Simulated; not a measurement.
C$_{3}$H$_{2}$F$_{4}$ (SMILES FC1(F)CC1(F)F)

```xyz
9

F     1.6893   -0.9515    0.1891
C     0.5878   -0.4747   -0.3904
F     0.5438   -0.8164   -1.6780
C    -0.6905   -0.4291    0.3970
C     0.0410    0.8332    0.0397
F     0.6558    1.5204    1.0020
F    -0.4896    1.6556   -0.8651
H    -1.6072   -0.6350   -0.1423
H    -0.6421   -0.7489    1.4310
```

Geometry: PBE0-D4/def2-TZVP.

Method: RKS PBE0-D4/def2-TZVPP.

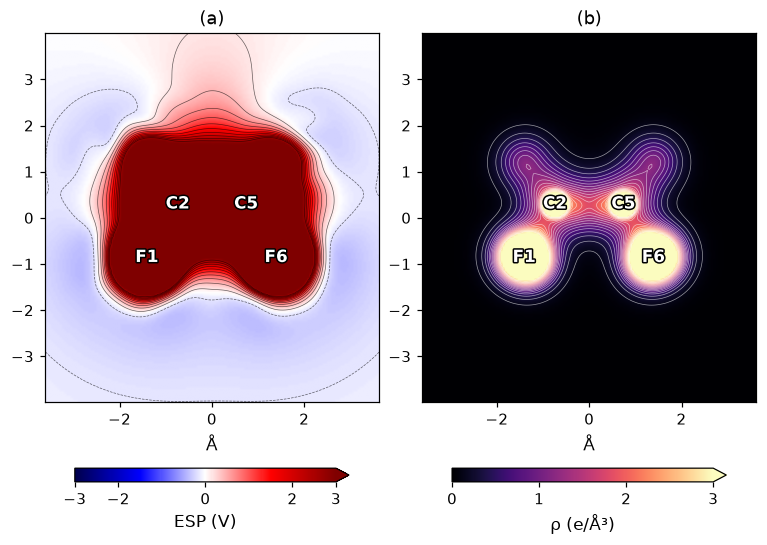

Figure 1. (a) molecular electrostatic potential; (b) total electron density on the plane of atoms F1, C2 and C5.

Describe what can be read from this map.

Answer. The section cuts through F and C sites.
C–F (1.33 Å): the density is about 2.4 e/Å³ at the midpoint.
C–C (1.48 Å): ρ is about 1.8 e/Å³ halfway.
In this plane, outside the dense part of the molecule, the potential is most negative (−0.4 V) near F1 and F6.

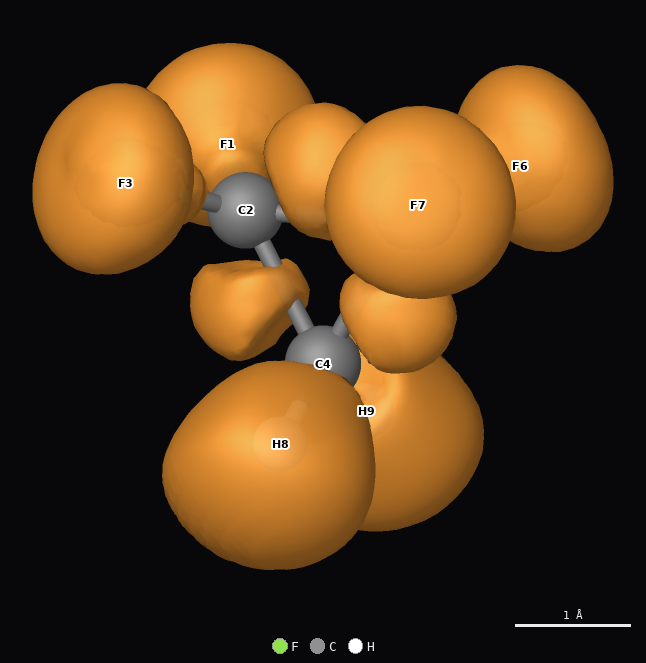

Figure 2. Isosurface of the electron localisation function at 0.75 (orange), seen at a tilt. Only the valence region is drawn (cores and ρ < 0.01 e/Å³ removed).

Describe the localisation domains.

Answer. The surface consists of three regions between bonded C–C atoms (shared pairs), two regions around hydrogen nuclei and four regions on F in which the atom's valence shell and bonds are merged. Along the contacts the grid gives the following. C–F (1.33 Å): the ELF peaks at about 0.85 between the atoms: a shared but strongly polarised pair. C–C (1.48 Å): the ELF peaks at about 0.90 between the atoms (localised, covalent bonding).

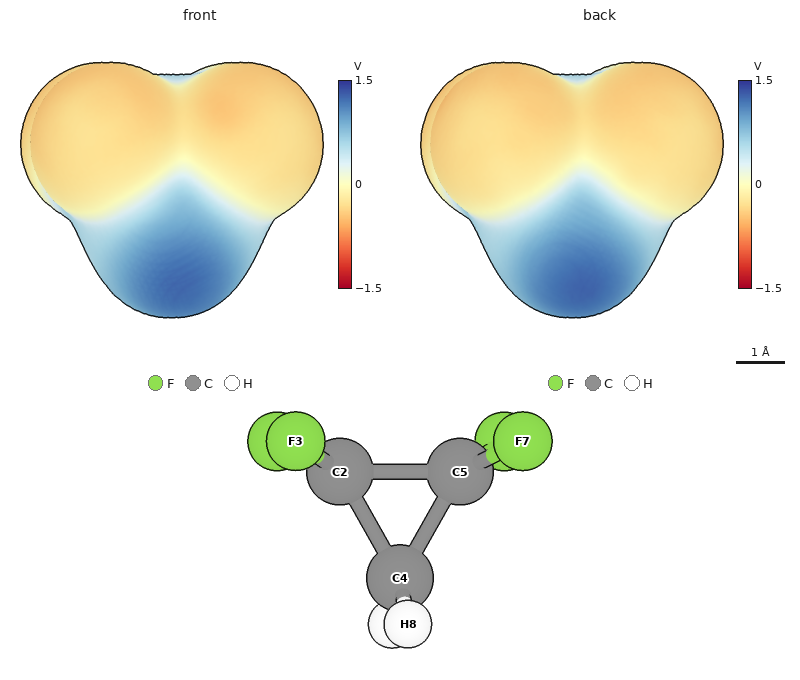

Figure 3. The electrostatic potential painted on the density surface at 0.001 e/bohr³, seen from the front and from behind; red is negative and blue positive. The bare structure is drawn below in the same view.

Which sites attract a positive test charge, and which a negative one?

Answer. A positive charge is drawn to the negative regions and a negative charge to the positive ones. The most negative region (about −0.5 V) lies over F1, F3, F6 and F7, the most positive (about +1.3 V) over H8 and H9.

Timing: the PBE0-D4/def2-TZVPP single point behind this (9 atoms in its input) took 2.8 s of wall time on 4 threads of Arm Neoverse V1. The command was `dft run in.yaml --threads 4 --pin off --events-out ev --progress --plain --max-ram 10444MiB`. The host was shared, so the time is rough. The program was a development build.
